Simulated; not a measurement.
Be16C: several calculations on one system

Part 1: Relaxation

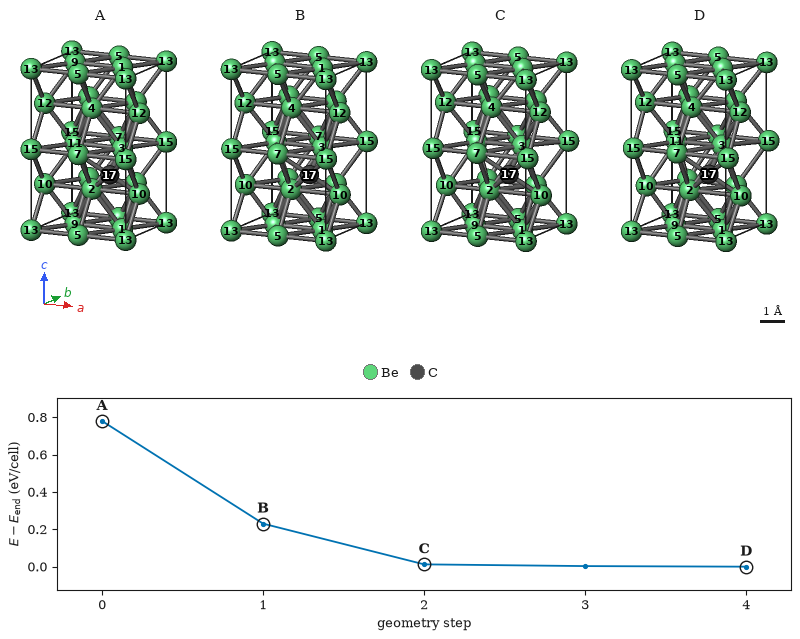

Frames of a relaxation of a defect cell of composition Be₁₆C, marked on the history of the run. A ball-and-stick model of the cell of the calculation, seen slightly off an axis.

It is an interstitial C in hcp Be. The run was meant to prepare an end point of a later path (interstitial hop) calculation, from a guessed geometry; whether the relaxed structure still is that end point isn't judged here.

Level of theory: DFT PBEsol, scalar-relativistic, plane waves, PAW.

The input:
```yaml
crystal:
  lattice:
    - [-2.29, -3.966396, 0.0]
    - [3.435, -1.983198, 0.0]
    - [0.0, 0.0, 7.17686]
  atoms:
    - { symbol: Be, position: [0.75, 0.5, 0.0] }
    - { symbol: Be, position: [0.5, 0.3333333, 0.25] }
    - { symbol: Be, position: [0.75, 0.5, 0.5] }
    - { symbol: Be, position: [0.5, 0.3333333, 0.75] }
    - { symbol: Be, position: [0.5, 0.0, 0.0] }
    - { symbol: Be, position: [0.25, 0.8333333, 0.25] }
    - { symbol: Be, position: [0.5, 0.0, 0.5] }
    - { symbol: Be, position: [0.25, 0.8333333, 0.75] }
    - { symbol: Be, position: [0.25, 0.5, 0.0] }
    - { symbol: Be, position: [0.0, 0.3333333, 0.25] }
    - { symbol: Be, position: [0.25, 0.5, 0.5] }
    - { symbol: Be, position: [0.0, 0.3333333, 0.75] }
    - { symbol: Be, position: [0.0, 0.0, 0.0] }
    - { symbol: Be, position: [0.75, 0.8333333, 0.25] }
    - { symbol: Be, position: [0.0, 0.0, 0.5] }
    - { symbol: Be, position: [0.75, 0.8333333, 0.75] }
    - { symbol: C, position: [0.7582127, 0.1693367, 0.3718437] }
basis:
  ecutwfc: 420.0
kpoints:
  mp_grid: { grid: [5, 6, 4] }
hamiltonian:
  xc: pbesol
scf:
  occupations: { method: gaussian, width: 0.15 }
  lower_state_search: "off"
relax:
  f_tol: 0.03
  max_steps: 60
  adjacent_minimum: "off"
```

Command:
```bash
dft run input.yaml --threads 2 --pin off --max-ram 5120MiB --backend cpu --events-out ev --progress --plain --runs-dir out
```

What happens along the run?

Answer. Be3 moves most: 0.14 Å along [0 −1 3]. Largest moves by element: Be 0.14 Å, C 0.04 Å. The cell stays as it was. Near-neighbour distances that change, for instance: Be3–Be14 2.229 → 2.471 Å, Be2–Be3 2.229 → 2.438 Å, Be14–Be15 2.229 → 2.434 Å, Be2–Be10 2.290 → 2.477 Å. Bond angles that change, for instance: Be10–C17–Be14 93.3° → 86.6°, Be7–C17–Be14 87.0° → 93.2°, Be2–C17–Be3 87.9° → 93.7°. After 4 geometry steps the energy has fallen by 0.780 eV per cell of the calculation. The largest force component goes from 2.3 to 0.024 eV/Å. From step 0 to 1: Be atoms move most (0.09 Å), energy −0.549 eV per cell of the calculation. From step 1 to 2: Be atoms move most (0.07 Å), energy −0.218 eV per cell of the calculation. From step 2 to 4: Be10 moves most (0.02 Å), energy −12.4 meV per cell of the calculation.

| step | E − E(0), meV/atom | largest force component, eV/Å |
| --- | --- | --- |
| 0 | 0.00 | 2.3175 |
| 1 | -32.32 | 1.2653 |
| 2 | -45.14 | 0.1739 |
| 3 | -45.69 | 0.0811 |
| 4 | -45.87 | 0.0243 |

Limits of the set-up: the periodic images lie only 4.0 Å apart, so the values are limited by the cell's size.

Part 2: Relaxation

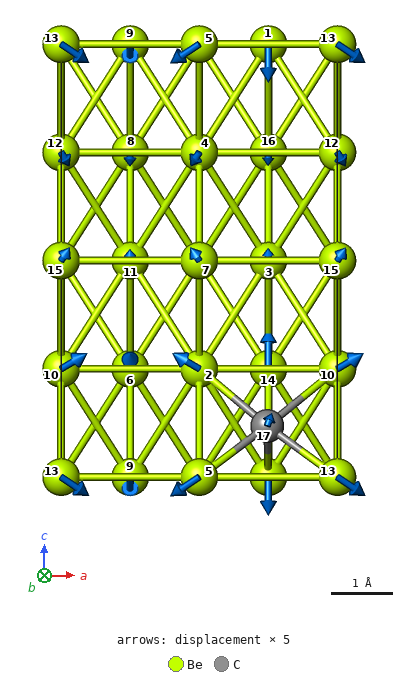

A relaxation of a defect cell of composition Be16C. The starting structure is drawn; blue arrows show the displacements, magnified 5 times.

Style: ball-and-stick. Shown: the cell of the calculation, along the b axis.

It is an interstitial C in hcp Be. The run was meant to prepare an end point of a later path (interstitial hop) calculation, from a guessed geometry; whether the relaxed structure still is that end point isn't judged here.

These are results of DFT PBEsol, scalar-relativistic, plane waves, PAW, not measurements.

Input file:
```yaml
crystal:
  lattice:
    - [-2.29, -3.966396, 0.0]
    - [3.435, -1.983198, 0.0]
    - [0.0, 0.0, 7.17686]
  atoms:
    - { symbol: Be, position: [0.75000007, 0.50000004, 0.0] }
    - { symbol: Be, position: [0.50000004, 0.33333336, 0.25] }
    - { symbol: Be, position: [0.75000007, 0.50000004, 0.5] }
    - { symbol: Be, position: [0.50000004, 0.33333336, 0.75] }
    - { symbol: Be, position: [0.50000003, 2.0e-08, 0.0] }
    - { symbol: Be, position: [0.25000004, 0.83333336, 0.25] }
    - { symbol: Be, position: [0.50000003, 2.0e-08, 0.5] }
    - { symbol: Be, position: [0.25000004, 0.83333336, 0.75] }
    - { symbol: Be, position: [0.25000003, 0.50000002, 0.0] }
    - { symbol: Be, position: [1.0e-08, 0.33333334, 0.25] }
    - { symbol: Be, position: [0.25000003, 0.50000002, 0.5] }
    - { symbol: Be, position: [1.0e-08, 0.33333334, 0.75] }
    - { symbol: Be, position: [0.0, 0.0, 0.0] }
    - { symbol: Be, position: [0.75000008, 0.83333338, 0.25] }
    - { symbol: Be, position: [0.0, 0.0, 0.5] }
    - { symbol: Be, position: [0.75000008, 0.83333338, 0.75] }
    - { symbol: C, position: [0.74602095, 0.16153633, 0.1179842] }
basis:
  ecutwfc: 420.0
kpoints:
  mp_grid: { grid: [5, 6, 4] }
hamiltonian:
  xc: pbesol
scf:
  occupations: { method: gaussian, width: 0.15 }
  lower_state_search: "off"
relax:
  f_tol: 0.03
  max_steps: 60
  adjacent_minimum: "off"
```

Launched with:
```bash
dft run input.yaml --threads 2 --pin off --max-ram 5120MiB --backend cpu --events-out ev --progress --plain --runs-dir out
```

Question: Atoms of which element are displaced furthest, and by how much?

Answer: Beryllium: up to 0.14 Å, against 0.05 Å for carbon.

Question: What happened in the run?

Answer: The atom that moves furthest is Be14 (0.14 Å along [0 1 3]). By element the largest moves are Be 0.14 Å, C 0.05 Å. The cell stays as it was. Near-neighbour distances that change, for instance: Be1–Be14 2.229 → 2.471 Å, Be5–Be14 2.229 → 2.445 Å, Be13–Be14 2.229 → 2.443 Å, Be1–Be10 2.229 → 2.426 Å. Bond angles that change, for instance: Be1–C17–Be5 93.8° → 86.6°, Be1–C17–Be13 92.8° → 86.5°, Be1–C17–Be10 87.1° → 93.0°. The energy falls by 0.801 eV per cell of the calculation in 4 geometry steps. The largest force component goes from 2.4 to 0.03 eV/Å. Cost: 29 s on 2 threads of AMD EPYC 9R14 (Zen 4) (shared host), peak memory 0.55 GiB.

Limits of the set-up: the periodic images lie only 4.0 Å apart, so the values are limited by the cell's size.

Part 3: Path

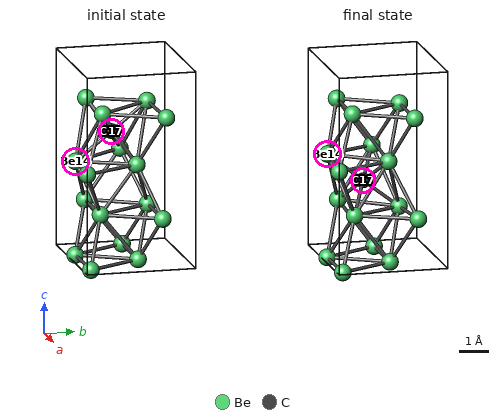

The two relaxed end points of a path for Be with an interstitial C (17 atoms in the cell). The picture is a ball-and-stick view of the simulation cell (origin moved), seen slightly off an axis. The atoms that move most are ringed. Bonds to atoms that aren't drawn are left out.

Computed with DFT PBEsol, scalar-relativistic, plane waves, PAW.

Input
```yaml
crystal:
  lattice:
    - [-2.29, -3.966396, 0.0]
    - [3.435, -1.983198, 0.0]
    - [0.0, 0.0, 7.17686]
  atoms:
    - { symbol: Be, position: [0.75045394, 0.49938798, -0.00623696] }
    - { symbol: Be, position: [0.48029136, 0.32329529, 0.24175352] }
    - { symbol: Be, position: [0.75005736, 0.49468933, 0.51878756] }
    - { symbol: Be, position: [0.49394829, 0.33882217, 0.75630978] }
    - { symbol: Be, position: [0.4940453, -0.00551724, -0.00647811] }
    - { symbol: Be, position: [0.25037404, 0.8028282, 0.24207438] }
    - { symbol: Be, position: [0.48094384, 0.01042235, 0.50752781] }
    - { symbol: Be, position: [0.25049091, 0.83607622, 0.75575787] }
    - { symbol: Be, position: [0.25051117, 0.49741458, -0.00634602] }
    - { symbol: Be, position: [0.02121769, 0.3240023, 0.24136949] }
    - { symbol: Be, position: [0.25035597, 0.53073754, 0.50721971] }
    - { symbol: Be, position: [0.00672685, 0.33903292, 0.75632098] }
    - { symbol: Be, position: [0.00663423, -0.00572953, -0.00648536] }
    - { symbol: Be, position: [0.75005696, 0.83874056, 0.2317248] }
    - { symbol: Be, position: [0.02047868, 0.00980169, 0.50788595] }
    - { symbol: Be, position: [0.75045132, 0.83416697, 0.75607891] }
    - { symbol: C, position: [0.75117481, 0.16783176, 0.37457941] }
basis:
  ecutwfc: 420.0
kpoints:
  mp_grid: { grid: [5, 6, 4] }
hamiltonian:
  xc: pbesol
scf:
  occupations: { method: gaussian, width: 0.15 }
  lower_state_search: "off"
neb:
  images: 7
  f_tol: 0.05
  initial_path: idpp
  max_iterations: 41
  final_atoms:
    - { symbol: Be, position: [0.74997866, 0.49473912, -0.01802828] }
    - { symbol: Be, position: [0.48022261, 0.32306646, 0.25737871] }
    - { symbol: Be, position: [0.74978162, 0.49906658, 0.50594588] }
    - { symbol: Be, position: [0.49359058, 0.33904629, 0.7433676] }
    - { symbol: Be, position: [0.47873348, 0.00930937, -0.00891809] }
    - { symbol: Be, position: [0.24982748, 0.80246248, 0.25687214] }
    - { symbol: Be, position: [0.49340337, -0.00564541, 0.50620592] }
    - { symbol: Be, position: [0.24974701, 0.83583952, 0.74331088] }
    - { symbol: Be, position: [0.24981368, 0.53033967, -0.00834771] }
    - { symbol: Be, position: [0.01911058, 0.3227903, 0.25721339] }
    - { symbol: Be, position: [0.24976817, 0.49716512, 0.5054347] }
    - { symbol: Be, position: [0.00607823, 0.33894581, 0.74337154] }
    - { symbol: Be, position: [0.0205102, 0.00968637, -0.00872722] }
    - { symbol: Be, position: [0.7499708, 0.83868124, 0.26900426] }
    - { symbol: Be, position: [0.00626857, -0.00554681, 0.50619743] }
    - { symbol: Be, position: [0.74977779, 0.83386028, 0.74362046] }
    - { symbol: C, position: [0.74943874, 0.16439698, 0.12408259] }
  order_check: true
```

Launched with:
```bash
dft run input.yaml --threads 2 --pin off --max-ram 5120MiB --backend cpu --events-out ev --progress --plain --runs-dir out
```

### Predict the minimum-energy path and its barrier.

The two ends have the same energy, and the highest point, image 4, lies 1.63 eV above the start. The C atom travels furthest, 1.80 Å from end to end, along −c, on a straight line. At the highest image its nearest neighbour (Be) is 1.61 Å away, against 1.66 Å at the start, and the surrounding atoms stand up to 0.37 Å off the mean of their end positions. The band is converged.

Energies of the converged images:

| image | path (Å) | E (eV) |
| --- | --- | --- |
| 0 | 0.00 | 0.000 |
| 1 | 0.32 | 0.156 |
| 2 | 0.63 | 0.607 |
| 3 | 0.95 | 1.293 |
| 4 | 1.27 | 1.626 |
| 5 | 1.59 | 1.292 |
| 6 | 1.90 | 0.603 |
| 7 | 2.22 | 0.154 |
| 8 | 2.54 | 0.000 |

The geometry at the top of the path:

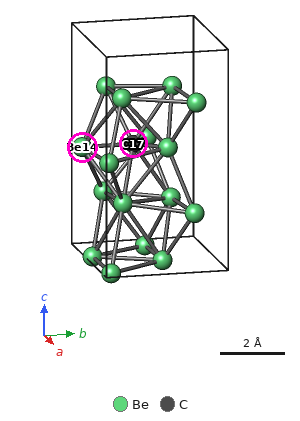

Limits of the set-up: the periodic images lie only 4.0 Å apart, so the values are limited by the cell's size.
